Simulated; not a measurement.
**CH4···H3OSi (doublet): density, localisation and related maps**

| atom | x (Å) | y (Å) | z (Å) |
| --- | --- | --- | --- |
| H | 0.3374 | -1.5832 | 0.1203 |
| O | 0.8259 | 0.0894 | -1.6200 |
| Si | 0.1472 | 1.4775 | -1.0198 |
| C | -0.1807 | -1.4550 | 1.0722 |
| H | 0.7756 | 1.9195 | 0.2509 |
| H | -1.3247 | 1.3711 | -0.8545 |
| H | 0.4779 | 2.4307 | -2.1213 |
| H | 0.3526 | -0.7290 | 1.6861 |
| H | -1.1989 | -1.1091 | 0.8932 |
| H | -0.2124 | -2.4119 | 1.5928 |

The product side of a reaction path; geometry: PBE0-D4/def2-TZVP.

Theory: UKS PBE0-D4/def2-TZVPP.

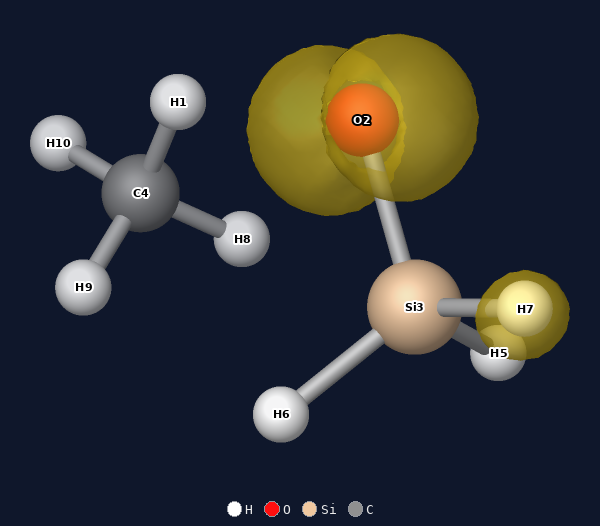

Figure 1. Isosurfaces of the spin density at +0.06 (yellow) and −0.06 e/Å³ (cyan), seen at an oblique angle.

> Describe the spin distribution.

The unpaired spin (1 electron) lies mostly on O2 (about 0.8), in electrons by Hirshfeld's partition. Only one sign reaches the isovalue.

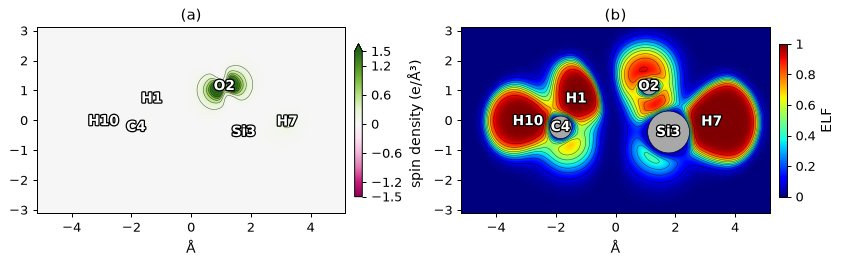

Figure 2. (a) spin density; (b) ELF on the plane of atoms H1, C4 and H10. Grey discs cover the atomic cores in the ELF map.

> What does the map show?

The section cuts through H, O, Si and C sites. O2···H1 (2.46 Å): the ELF dips to about 0 between them (a weak contact between the two molecules). Si–O (1.66 Å): the ELF peaks at about 0.90 between the atoms; a polar covalent bond. C–H (1.09 Å): the ELF climbs to about 1 towards the hydrogen, as it does in any bond to H; a covalent bond by its length. Si–H (1.49 Å): the ELF climbs to about 1 towards the hydrogen. The ELF also peaks beside O2, away from the bonds: non-bonding electrons, paired or unpaired.

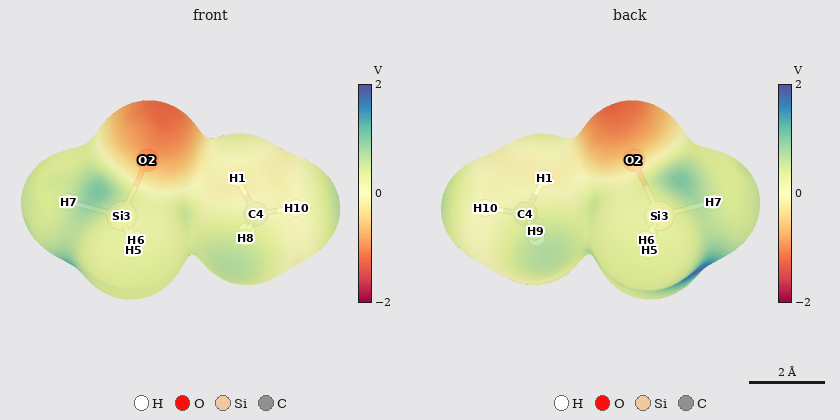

Figure 3. The electrostatic potential painted on the density surface at 0.002 e/bohr³, seen from the front and from behind; red is negative and blue positive.

> Which sites attract a positive test charge, and which a negative one?

A positive charge is drawn to the negative regions and a negative charge to the positive ones. The most negative region (about −1.2 V) lies over O2, the most positive (about +1.7 V) over Si3. O2 is a likely acceptor of a hydrogen bond.

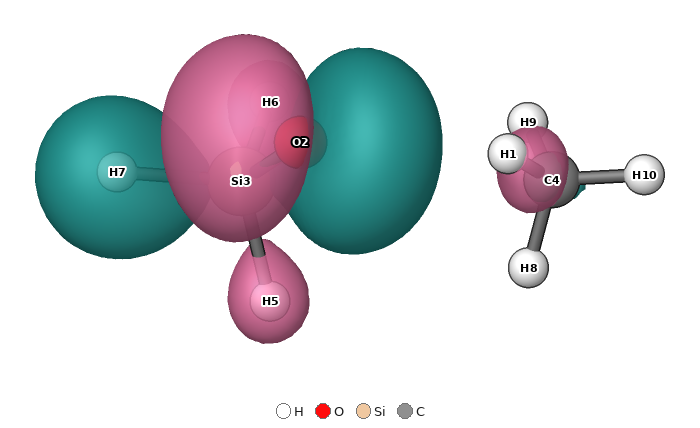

Figure 4. The LUMO (β) at ±0.08 Å⁻³ᐟ² (teal and pink are the two phases), seen from one side.

> Describe this orbital and give its energy.

Its weight (Hirshfeld) is mainly on O2 (about 75 %) and H7 (about 5 %). Its energy is −4.65 eV.

Cost: the PBE0-D4/def2-TZVPP run behind this (10 atoms in its input) took 9.5 s of wall time on 4 threads of Arm Neoverse V1. Command: `dft run in.yaml --threads 4 --pin off --events-out ev --progress --plain --max-ram 9574MiB`. The host was shared, and the program was a development build.
